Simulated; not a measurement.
# What other settings do to the phonons of PtSe2 (model cell, started as rutile)

Wanted: the effect of changed and faulty phonon settings on PtSe2 (model cell, started as rutile).

Method: DFT LDA, scalar-relativistic, plane waves, PAW.

The structure was built from a prototype and need not be the compound's stable phase.

## (1) Starting point

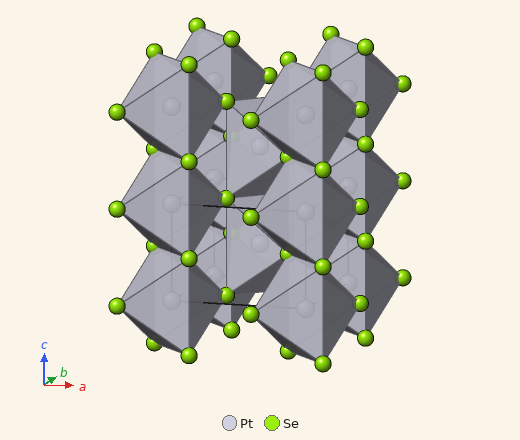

Start, viewed slightly off an axis; platinum light grey, selenium green. 1×1×2 cells are drawn. Some periodic images of atoms are drawn too.

## (2) Zone-centre response

The cell comes from relaxations at this level that are not shown. The zone centre comes first: it holds the modes that light can see, as far as symmetry allows. No field response is asked, since the mesh shows no gap.

File input.yaml:

```yaml
crystal:
  lattice:
    - [5.6340289577, 0.0, 0.0]
    - [0.0, 5.6340289577, 0.0]
    - [0.0, 0.0, 3.963005764]
  atoms:
    - { symbol: Pt, position: [0.0, 0.0, 0.0] }
    - { symbol: Pt, position: [0.5, 0.5, 0.5] }
    - { symbol: Se, position: [0.309871424, 0.309871424, 0.0] }
    - { symbol: Se, position: [0.690128576, 0.690128576, 0.0] }
    - { symbol: Se, position: [0.809871424, 0.190128576, 0.5] }
    - { symbol: Se, position: [0.190128576, 0.809871424, 0.5] }
kpoints:
  mp_grid: { grid: [6, 6, 12] }
hamiltonian:
  xc: lda
scf:
  occupations: { method: methfessel_paxton, width: 0.2 }
output:
  eigenvalues: true
phonons:
  method: dfpt
```

Command:

```sh
$ dft run input.yaml --threads 8 --pin off --max-ram 14336MiB --backend cpu --events-out ev --progress --plain --runs-dir out
```

Numbers of over 12 decimals in the logs are rounded to 6 here.

Log:

```text
zone centre: on kpoints.mp_grid the ground state, and the responses unless they are solved on pairs of k-points, stand on 140 of the mesh's 432 k-points, reduced under 2 symmetry operations, with k and −k counted as one. Each operation leaves every solved displacement unchanged or reverses it
Engine: dft, aarch64-unknown-linux-gnu
Pseudopotentials: kind: paw
Pseudopotential: Pt, paw, valence charge 18, recommended cutoff 420 eV (normal), Pt.paw
Pseudopotential: Se, paw, valence charge 16, recommended cutoff 420 eV (normal), Se.paw
Functional definition: SPW92
  exchange = slater_x
  correlation = pw_c
Crystal: 6 atoms, lattice volume = 125.795 Å³
Basis set: ecut = 420 eV, 2457 PW (Γ), exchange–correlation on 80×80×60 points (8 copies of the dense FFT grid, shifted against one another)
Bands: 60, of which v1, the nominal top of the filled ones, is band 50 counted from 1 (49 counted from 0)
Symmetry: 16 space group operations
k-points: 140 of 432 (irreducible under 2 space group operations, time reversal used)
Non-local potential: Pt, projectors of the file, l = 0: 3, l = 1: 2, l = 2: 2, l = 3: 1
Non-local potential: Se, projectors of the file, l = 0: 2, l = 1: 2, l = 2: 3, l = 3: 1
PAW form: soft (Blöchl's): semilocal exchange-correlation on the pseudo side does not see the compensation charge
PAW frozen core: Pt, regenerated for the run's functional, and the local potential with it (the file was generated under x = pbe(κ = 0.804, μ = 0.219515), c = pbe(β = 0.066725))
PAW frozen core: Se, regenerated for the run's functional, and the local potential with it (the file was generated under x = pbe(κ = 0.804, μ = 0.219515), c = pbe(β = 0.066725))
PAW one-centre angular grid: Pt, 590 points (default); XC on 64 Gauss nodes
PAW one-centre angular grid: Se, 590 points (default); XC on 64 Gauss nodes
Initial density: superposition of atomic densities (neutral atoms: chi_scale 0, normalization atom), corrected by the library's trained network
Initial wavefunctions: pseudopotential atomic-orbital guess
Functional: x = slater, c = lda
SCF iter   1: F=—  HF=-46023.487637 eV  |F-HF|=—  |Δ(HF+E_count)|=         —  Δρ=7.64e-3  dr2=5.15e-2  ethr=1.77e-3  ⟨swp⟩=5.6  Hψ=28595  notcnv=0  defer=4
preconditioner: auto → LDOS  [metal: Δε(μ)=0.004 eV  Ē_g=10.043 eV  σ=0.200 eV  W_gap=0.02  n_scr=38 (ndim 8)  ℏωp=22.0 eV  f_vac=0.048  D(μ)=6.44/eV (n_scr^D=62)  β→1.0]
SCF iter   2: F=—  HF=-46023.479665 eV  |F-HF|=—  |Δ(HF+E_count)|=   7.97e-3  S|Δr|=    0.00e0  Δρ=3.20e-3  dr2=1.44e-2  ethr=5.15e-5  ⟨swp⟩=2.0  Hψ=15583  notcnv=0  defer=10
SCF iter   3: F=—  HF=-46023.476139 eV  |F-HF|=—  |Δ(HF+E_count)|=   3.53e-3  S|Δr|=    0.00e0  Δρ=1.39e-3  dr2=4.06e-3  ethr=1.44e-5  ⟨swp⟩=2.0  Hψ=13863  notcnv=0  defer=10
SCF iter   4: F=—  HF=-46023.475227 eV  |F-HF|=—  |Δ(HF+E_count)|=   9.12e-4  S|Δr|=    0.00e0  Δρ=6.19e-4  dr2=6.67e-4  ethr=4.06e-6  ⟨swp⟩=2.0  Hψ=10718  notcnv=0  defer=10
SCF iter   5: F=—  HF=-46023.475080 eV  |F-HF|=—  |Δ(HF+E_count)|=   1.47e-4  S|Δr|=    0.00e0  Δρ=1.67e-4  dr2=6.06e-5  ethr=6.67e-7  ⟨swp⟩=2.0  Hψ=10364  notcnv=0  defer=10
SCF iter   6: F=—  HF=-46023.475069 eV  |F-HF|=—  |Δ(HF+E_count)|=   1.14e-5  S|Δr|=    0.00e0  Δρ=2.17e-5  dr2=6.46e-7  ethr=6.06e-8  ⟨swp⟩=2.0  Hψ=9573  notcnv=0  defer=10
SCF iter   7: F=—  HF=-46023.475070 eV  |F-HF|=—  |Δ(HF+E_count)|=   7.79e-7  S|Δr|=    0.00e0  Δρ=7.97e-6  dr2=1.36e-7  ethr=6.46e-10  ⟨swp⟩=2.3  Hψ=14907  notcnv=0  defer=10
SCF iter   8: F=—  HF=-46023.475070 eV  |F-HF|=—  |Δ(HF+E_count)|=   1.85e-8  S|Δr|=    0.00e0  Δρ=1.66e-6  dr2=4.59e-9  ethr=1.36e-10  ⟨swp⟩=3.0  Hψ=15040  notcnv=0  defer=10
SCF iter   9: F=—  HF=-46023.475070 eV  |F-HF|=—  |Δ(HF+E_count)|=   1.16e-9  S|Δr|=    0.00e0  Δρ=4.97e-7  dr2=2.23e-10  ethr=4.59e-12  ⟨swp⟩=2.0  Hψ=13866  notcnv=0  defer=10
SCF iter  10: F=—  HF=-46023.475070 eV  |F-HF|=—  |Δ(HF+E_count)|=  2.91e-11  S|Δr|=    0.00e0  Δρ=1.27e-7  dr2=1.52e-11  ethr=1.00e-12  ⟨swp⟩=2.5  Hψ=13900  notcnv=0  defer=10
SCF iter  11: F=-46023.475070 eV  HF=-46023.475070 eV  |F-HF|=1.46e-11  |Δ(HF+E_count)|=  7.28e-12  S|Δr|=    0.00e0  Δρ=2.25e-8  dr2=5.80e-13  ethr=1.00e-12  ⟨swp⟩=9.4  Hψ=39240  notcnv=0
SCF 1 converged in 11 iterations: F = -46023.475070 eV  dr2 = 5.80e-13
  greatest PAW one-centre occupation: 1.000 electrons in one spin orbital (limit 2), on the Se atom at site 5 (counted from 0), in its partial waves of l = 2
DFPT response loops at Γ: preconditioner auto → Kerker (q_TF=auto, 2.626 Å⁻¹) (partly filled bands, converged f_vac=0.032); β = 1.00, the filter's whole step (`scf.mixing.beta` (0.50) is not read by the response loops under this deck's `scf.mixing.preconditioner`; to damp them name `kerker` or `kerker_dos`, under which they read `scf.mixing.beta`, and type it under 1.00, their step now; both keys bind the ground state too); Broyden in place of MSR1
SCF converged after 11 iterations
Stability not checked: this state was not tested for a lower state beside it, because cold or Methfessel-Paxton smearing, or corrected tetrahedra, fill the levels in a way that the test cannot read (fill_not_monotonic; see scf.lower_state_search)
Free energy (F): -46023.475070 eV
Harris-Foulkes:  -46023.475070 eV  (|F-HF|=1.46e-11)
Internal energy: -46023.476566 eV  (E = F + TS)
E sigma→0 (E₀):  -46023.475444 eV
Entropy (-TS):   0.001496 eV (0.249 meV/atom)
Fermi energy:    11.752784 eV
Step filling:    the computed levels leave a gap of 0.0000 eV = 0.0 smearing widths at the electron count; against every level under it full and every level over it empty, smearing changes F+E_penalty+E_count by +2.217 meV and its σ→0 estimate by +1.843 meV
--- Per-component energies (eV) ---
  E_band       = -2027.170897
  E_kinetic    = 1754.230025
  E_local      = -13814.136187  (includes V_loc(G=0)·N_el)
  E_nonlocal   = -1937.835366
  E_hartree    = 6356.815927
  E_xc         = -935.370669
  E_vxc        = -999.763858  (∫ρ·V_xc dr)
  E_paw        = -25667.123656  (= ΣΔE_a)
  E_vpaw       = 256.704777  (= ΣTr[D̂ρ^β])
  E_aug_tail   = -0.002130  (compensation charges beyond the density's cutoff)
  E_ewald      = -11789.851698
  E_core_change = 9.797188  (= ΣΔE_core)
  E_smearing   = 0.001496  (= −TS)
  E_closure    = 0.000000  (closes the sum)
  Σ components = -46023.475070   (vs F -46023.475070, Δ=0.00e0)
--- Band table (eV; the first three rows and the last of 140) ---
  k-point 0: bands = [... 46 lower, 10.7517, 11.0967, 11.9979, 11.9979, 12.2803, 14.1352, 14.3318, 14.3318, ... 6 higher]
  k-point 1: bands = [... 46 lower, 10.4009, 11.0800, 11.9572, 11.9572, 12.1533, 13.9843, 13.9843, 14.0539, ... 6 higher]
  k-point 2: bands = [... 46 lower, 10.9079, 11.0320, 11.8067, 11.8067, 11.8285, 13.4582, 13.4582, 13.6640, ... 6 higher]
  k-point 139: bands = [... 46 lower, 11.4841, 11.4841, 11.6065, 11.6065, 12.6780, 12.6780, 12.7798, 12.7798, ... 6 higher]
--- Phonons (Γ-DFPT): 4 representative perturbations + reference, on 140 of 432 k-points (Σ response iterations 14) ---
  k mesh reduced under 2 symmetry operations, with k and −k counted as one. Each operation leaves every solved displacement unchanged or reverses it
  ASR residual: 2.741e-5 → 0.000e0 eV/Å²; symmetrization residual: 2.122e-5 eV/Å²
  ASR residual per site (eV/Å²): 2.74e-5 2.74e-5 1.46e-5 1.46e-5 1.46e-5 1.46e-5
  Γ frequencies (cm⁻¹): -102.61 -102.61 -96.60 -89.36 0.00 0.00 0.00 71.54 111.89 111.89 170.43 170.43 216.08 227.35 228.64 228.64 240.24 253.66
  non-analytic LO–TO correction: not included (Born effective charges unavailable; polar crystals: no LO–TO splitting at Γ)
```

The job ended after 2.5 min (8 threads of Arm Neoverse N1, shared host; peak memory 3.1 GiB).

Numbers from this step:

- volume per atom: 20.97 Å³
- gap on the k-mesh: 0 eV
- sum-rule residual before enforcement: 2.74e-5 eV/Å²
- point group: 4/mmm
- highest optical mode at the zone centre (no LO-TO term): 253.7 cm⁻¹
- lowest optical zone-centre mode: -102.6 cm⁻¹

Patterns of degenerate modes are one choice out of their space. Modes at Γ, with each element's share of the kinetic energy (negative means imaginary):

```
mode  frequency (cm⁻¹)  symmetry  Pt %  Se %
   1            -102.6        Eu    24    76
   2            -102.6        Eu    24    76
   3             -96.6       B1g     0   100
   4             -89.4       A2g     0   100
   5               0.0  acoustic    55    45
   6               0.0  acoustic    55    45
   7               0.0  acoustic    55    45
   8              71.5       B1u    73    27
   9             111.9        Eu    98     2
  10             111.9        Eu    98     2
  11             170.4        Eg     0   100
  12             170.4        Eg     0   100
  13             216.1       A1g     0   100
  14             227.3       A2u    45    55
  15             228.6        Eu    23    77
  16             228.6        Eu    23    77
  17             240.2       B1u    27    73
  18             253.7       B2g     0   100
```

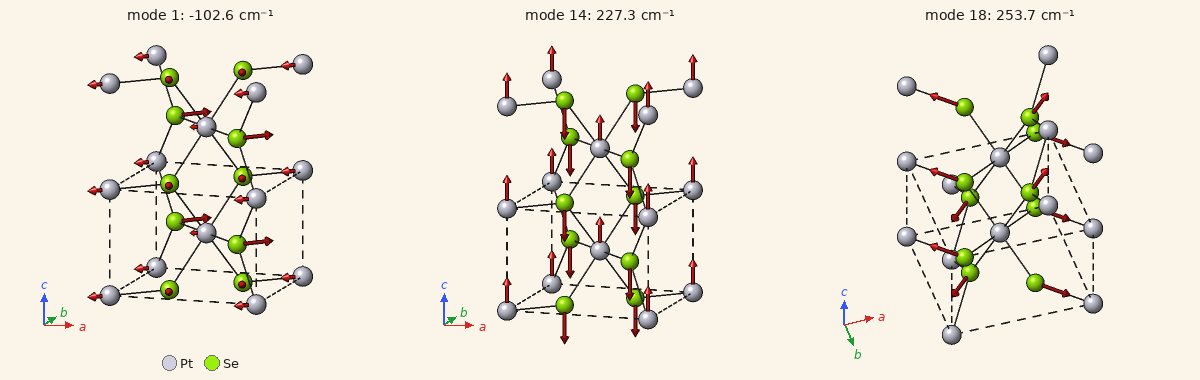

Displacement patterns of modes 1, 14 and 18 at Γ; arrows are exaggerated. 1×1×2 cells are drawn. Some periodic images of atoms are drawn too.

Before it was imposed, the acoustic sum rule was missed by 2.7e-5 eV/Å². Small misses are needed for a sound result but don't prove that mesh and cutoff are converged. The lowest optical mode is imaginary, 102.6i cm⁻¹, so the energy falls along it.

## (3) Phonons on a q mesh

Stability and thermal properties need the whole zone. Linear response on a 2×2×2 q mesh gives force constants as far as a supercell of that size would.

input.yaml, as its differences from that of step 2:

```diff
@@ -22 +22,9 @@
   method: dfpt
+  qmesh: [2, 2, 2]
+  temperatures: { t_max: 1000, t_step: 50 }
+  qpath:
+    path:
+      - [[0.0, 0.0, 0.0], [0.0, 0.5, 0.0], [0.5, 0.5, 0.0], [0.0, 0.0, 0.0], [0.0, 0.0, 0.5], [0.0, 0.5, 0.5], [0.5, 0.5, 0.5], [0.0, 0.0, 0.5]]
+      - [[0.0, 0.5, 0.0], [0.0, 0.5, 0.5]]
+      - [[0.5, 0.5, 0.0], [0.5, 0.5, 0.5]]
+    npoints: 10
```

Log:

```text
Warning: phonons: the dynamical matrix that this run interpolates holds no multipole term above the dipole-dipole one, and a site of this crystal is no centre of inversion, so its interpolated transverse optical and acoustic branches and sound speeds can stay off near Gamma, and the density of states and the thermodynamics with them. What a run solves at a wave vector of phonons.qpoints, Gamma apart, where the deck admits one, is free of this, and under fd what a larger phonons.supercell samples
[...]
Crystal: 6 atoms, lattice volume = 125.795 Å³
Basis set: ecut = 420 eV, 2457 PW (Γ), exchange–correlation on 80×80×60 points (8 copies of the dense FFT grid, shifted against one another)
Bands: 60, of which v1, the nominal top of the filled ones, is band 50 counted from 1 (49 counted from 0)
Symmetry: 16 space group operations
k-points: 70 of 432
[...]
SCF iter   1: F=—  HF=-46023.487678 eV  |F-HF|=—  |Δ(HF+E_count)|=         —  Δρ=7.64e-3  dr2=5.16e-2  ethr=1.77e-3  ⟨swp⟩=5.6  Hψ=14322  notcnv=0  defer=1
[...]
SCF iter  11: F=-46023.475070 eV  HF=-46023.475070 eV  |F-HF|=1.46e-11  |Δ(HF+E_count)|=    0.00e0  S|Δr|=    0.00e0  Δρ=2.23e-8  dr2=5.72e-13  ethr=1.00e-12  ⟨swp⟩=9.4  Hψ=19517  notcnv=0
SCF 1 converged in 11 iterations: F = -46023.475070 eV  dr2 = 5.72e-13
[...]
iter 1 solved again at ethr=1.64e-7 eV; its pass at ethr=3.10e-3 eV (dr2=1.64e-4 eV) is discarded
SCF iter   1: F=—  HF=-46023.475070 eV  |F-HF|=—  |Δ(HF+E_count)|=         —  Δρ=6.64e-7  dr2=4.98e-10  ethr=1.64e-7  ⟨swp⟩=3.0  Hψ=23695  notcnv=0
eigensolver tolerance schedule: the retry pair's looser diagonalisation over-reported the residual by 329096.18 of it (diagonalisation noise at an unbounded share of the residual, at the tolerance the schedule requests for it); recorded, not acted on — ethr = c·dr2/N_el stays at c = 1.0e-1
[...]
SCF iter   2: F=—  HF=-46023.475070 eV  |F-HF|=—  |Δ(HF+E_count)|=   7.57e-7  S|Δr|=    0.00e0  Δρ=8.20e-7  dr2=6.68e-10  ethr=1.00e-12  ⟨swp⟩=4.0  Hψ=12065  notcnv=0
[...]
SCF iter   8: F=-46023.475070 eV  HF=-46023.475070 eV  |F-HF|=7.28e-12  |Δ(HF+E_count)|=    0.00e0  S|Δr|=    0.00e0  Δρ=6.97e-8  dr2=5.57e-12  ethr=1.00e-12  ⟨swp⟩=2.0  Hψ=7602  notcnv=0
SCF 2 converged in 8 iterations: F = -46023.475070 eV  dr2 = 5.57e-12
phonons: the bands overlap, so this run is a metal and interpolates without the dipole-dipole term. If the crystal is really an insulator or semiconductor, its LO-TO splitting is missing
NSCF: frozen V_eff on 70 k-points
[...]
DFPT response loops at q = (0, 0, 0) (fractional): preconditioner auto → Kerker (q_TF=auto, 2.626 Å⁻¹) (partly filled bands, converged f_vac=0.032); β = 1.00, the filter's whole step (`scf.mixing.beta` (0.50) is not read by the response loops under this deck's `scf.mixing.preconditioner`; to damp them name `kerker` or `kerker_dos`, under which they read `scf.mixing.beta`, and type it under 1.00, their step now; both keys bind the ground state too); Broyden in place of MSR1
[...]
SCF converged after 11 iterations
[...]
Free energy (F): -46023.475070 eV
[...]
Internal energy: -46023.476566 eV  (E = F + TS)
E sigma→0 (E₀):  -46023.475444 eV
Entropy (-TS):   0.001496 eV (0.249 meV/atom)
Fermi energy:    11.752784 eV
[...]
--- Band table (eV; the first three rows and the last of 70) ---
  k-point 0: bands = [... 46 lower, 10.7517, 11.0967, 11.9979, 11.9979, 12.2803, 14.1352, 14.3318, 14.3318, ... 6 higher]
  k-point 1: bands = [... 46 lower, 10.4009, 11.0800, 11.9572, 11.9572, 12.1533, 13.9843, 13.9843, 14.0539, ... 6 higher]
  k-point 2: bands = [... 46 lower, 10.9079, 11.0320, 11.8067, 11.8067, 11.8285, 13.4582, 13.4582, 13.6640, ... 6 higher]
  k-point 69: bands = [... 46 lower, 11.4841, 11.4841, 11.6065, 11.6065, 12.6780, 12.6780, 12.7798, 12.7798, ... 6 higher]
--- Phonons (Γ-DFPT): 4 representative perturbations + reference (Σ response iterations 14) ---
  ASR residual: 2.485e-5 → 0.000e0 eV/Å²; symmetrization residual: 2.150e-5 eV/Å²
  ASR residual per site (eV/Å²): 2.49e-5 2.49e-5 1.46e-5 1.46e-5 1.46e-5 1.46e-5
[...]
--- Phonons (arbitrary-q DFPT): 6 irreducible q on the 2×2×2 mesh ---
  q = [0.0000, 0.0000, 0.0000] (star 1, of the zone-centre solve; hermiticity 2.83e-6, symmetrization 3.36e-12): -102.61 -102.61 -96.60 -89.36 -0.00 0.00 0.00 71.54 111.89 111.89 170.43 170.43 216.08 227.35 228.64 228.64 240.24 253.66
  q = [0.0000, 0.0000, -0.5000] (star 1, 4 solved perturbations in 462 linear systems a pass and spin channel, the states on 140 of 432 k-point pairs; hermiticity 1.48e-6, symmetrization 2.04e-12): -95.46 -95.46 -85.37 -85.37 62.47 62.47 71.78 71.78 126.76 126.76 191.71 191.71 202.33 202.33 203.12 203.12 247.76 247.76
  q = [0.0000, -0.5000, 0.0000] (star 2, 6 solved perturbations on 140 of 432 k-point pairs; hermiticity 2.55e-6, symmetrization 2.56e-13): -110.22 -110.22 -104.36 -104.36 42.55 42.55 73.32 73.32 81.64 81.64 175.13 175.13 217.65 217.65 229.65 229.65 243.67 243.67
[...]
sum rule: each row above includes the acoustic sum rule's correction from the zone centre's row sums; it moved no ω² by more than (0.24 cm⁻¹)²
  mesh force constants: q→R imaginary residual 7.93e-18; ASR residual 2.485e-5 → 0.000e0 eV/Å²; symmetrization residual 9.770e-15 eV/Å²
  interpolated dispersion: 93 rows × 18 modes
  density of states and harmonic sums: on the 12×12×16 q-mesh, interpolated from the force constants of a 2×2×2 supercell (no non-analytic term)
  largest difference from the sums on the solved wave vectors: F 1.62e-1 eV, S 2.10e-4 and C_V 4.82e-5 eV/K
  zero-point energy: 0.134735 eV/cell   skipped modes (ω ≤ 0): 1037, of them read as no rigid motion or as one in doubt: 1034 (4.067e0 modes/cell left out, lowest -110.22 cm⁻¹)   left out of the sums: 2.26e-1 of the cell's modes: C_V's classical limit lies that fraction below 3 k_B per atom; for a crystal, a wire or a layer, F and S can be off by more, and a phonons.interpolated_qmesh denser along its periods is the remedy for the sampling
```

Elapsed: 14 min, on 8 threads; peak memory 3 GiB; 1.9 h of CPU time.

Numbers from this step:

- sum-rule residual before enforcement: 2.49e-5 eV/Å²
- lowest frequency on the path: -110.2 cm⁻¹
- highest frequency on the path or at a solved wavevector: 253.7 cm⁻¹
- lowest mode on the q mesh (acoustic modes at Γ apart): -110.2 cm⁻¹

Frequencies (cm⁻¹) solved at each irreducible wavevector; negative means imaginary. Frequencies by wavevector, by row:

```
q in reciprocal lattice units  star  mode 1  mode 2  mode 3  mode 4  mode 16  mode 17  mode 18
                        0 0 0     1  -102.6  -102.6   -96.6   -89.4    228.6    240.2    253.7
                     0 0 -0.5     1   -95.5   -95.5   -85.4   -85.4    203.1    247.8    247.8
                     0 -0.5 0     2  -110.2  -110.2  -104.4  -104.4    229.7    243.7    243.7
                  0 -0.5 -0.5     2  -102.8  -102.8   -96.2   -96.2    219.3    246.1    246.1
                  -0.5 -0.5 0     1  -109.6  -109.6   -96.6   -96.6    236.2    237.5    237.5
               -0.5 -0.5 -0.5     1  -103.1  -103.1   -95.3   -95.3      206    252.5    252.5
```

Symmetry leaves 6 wavevectors to solve. The lowest mode among them, the acoustic zeros apart, lies at q = (0, -0.5, 0) and is imaginary, 110.2i cm⁻¹, so the energy falls along it.

(Continued in part 2 of 2.)

[Logs are printed without paths, hosts, clocks, repeated set-up lines and the standing remarks that a program may print on its own settings, such as how far it seeks lower states.]

[Hosts, paths, dates, database ids (printed as entryN), source tags and the programs' standing remarks are cut or masked in the printed files.]
